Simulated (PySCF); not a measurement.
**Single-point calculation of ZnH3OF**

- system: ZnH3OF
- method: RKS B3LYP-D4/6-31G, density fitting (PySCF 2.14.0)

The geometry is a transition state. The reaction was set up to form Zn1–H5 and F2–H4 and to break Zn1–F2 and H4–H5 (atoms counted from 1 in the order of the input); sticks are drawn by distance alone. The run did not end well. The geometry comes from this level: PBE0-D4/def2-TZVP.

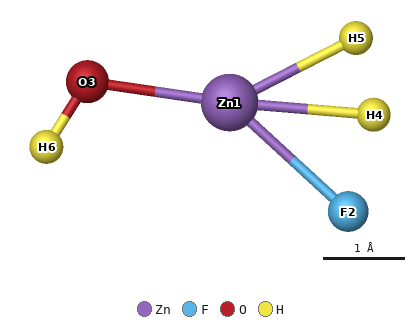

Figure 1. The structure as given in the input (ball-and-stick view, seen on its broad side; atoms are numbered from 1 in the order of the input). Sticks mark near contacts. Bond lengths as drawn: F–Zn 1.99 Å, H–O 0.96 Å, H–Zn 1.76 to 1.79 Å and O–Zn 1.78 Å.

The input:
```python
import json, numpy as np
from pyscf import gto, scf, dft, mp, cc
EV, BOHR = 27.211386245988, 0.529177210903
mol = gto.M(atom="""
Zn 0.048875 0.120986 0.165466
F -0.258226 -0.804042 -1.571623
O -0.281849 0.107032 1.911110
H 0.442799 0.225816 -1.574151
H 0.873375 0.980800 -1.128627
H -0.824975 -0.630392 2.197824
""", basis="6-31g", charge=0, spin=0, max_memory=8670, verbose=0)
def mean_field(mol, dm=None):
    mf = dft.RKS(mol, xc="b3lypg").density_fit()
    mf.conv_tol = 1e-9; mf.grids.level = 4
    mf.kernel(dm0=dm)
    if not mf.converged: mf = mf.newton().run(mf.mo_coeff, mf.mo_occ)
    assert mf.converged
    return mf
def d4(mol):
    from pyscf.dispersion.dftd4 import DFTD4Dispersion
    real = gto.M(atom=[(mol.atom_pure_symbol(i), mol.atom_coord(i)) for i in range(6)], unit='B', charge=mol.charge, spin=None, basis='def2-svp', verbose=0)
    r = DFTD4Dispersion(real, xc="b3lyp", atm=True).get_dispersion(grad=True); return r["energy"], r["gradient"]
def energy_and_gradient(mol, dm=None):
    mf = mean_field(mol, dm); e, g = d4(mol)
    return mf, (mf.e_tot + e) * EV, (mf.nuc_grad_method().kernel()[:6] + g) * EV / BOHR
out = {}
mf = mean_field(mol); e = d4(mol)[0]
out.update(energy=(mf.e_tot + e) * EV, converged=True, dispersion=e * EV)
out['s2'] = mf.spin_square()[0]; out['nelec'] = mol.nelec
print(f"Total energy {out['energy']:.6f} eV, <S^2> {out['s2']:.4f}")
json.dump(out, open("out.json", "w"), default=float)
```

Hardware: 4 threads of Arm Neoverse V2, 23 GiB of memory available, shared host.

Command:
```bash
OMP_NUM_THREADS=4 python run.py
```

Log:
```
Some elements are not found in the specified auxiliary basis set cc-pvdz-jkfit.
To proceed, you can generate even-tempered Gaussian (ETB) functions for the missing elements.
Three routines are available for this system:
1. PySCF's built-in basis generation function
    mf.with_df.auxbasis = pyscf.df.make_auxbasis(mol)
2. ORCA recommended AutoAux ETB
    mf.with_df.auxbasis = pyscf.df.autoaux(mol)
3. Gaussian package recommended ETB
    mf.with_df.auxbasis = pyscf.df.autoabs(mol)

pyscf.lib.exceptions.BasisNotFoundError: Basis set not found for Zn

During handling of the above exception, another exception occurred:

KeyError: 'Basis set cc-pvdz-jkfit does not exist'

During handling of the above exception, another exception occurred:

pyscf.lib.exceptions.BasisNotFoundError: Basis set not found for Zn in cc-pvdz-jkfit
```

What the run reported:

- outcome: ended with an error
- wall time: 0.9 s (CPU time 1.1 s)
- peak memory: 0.29 GiB

The run ended with an error.
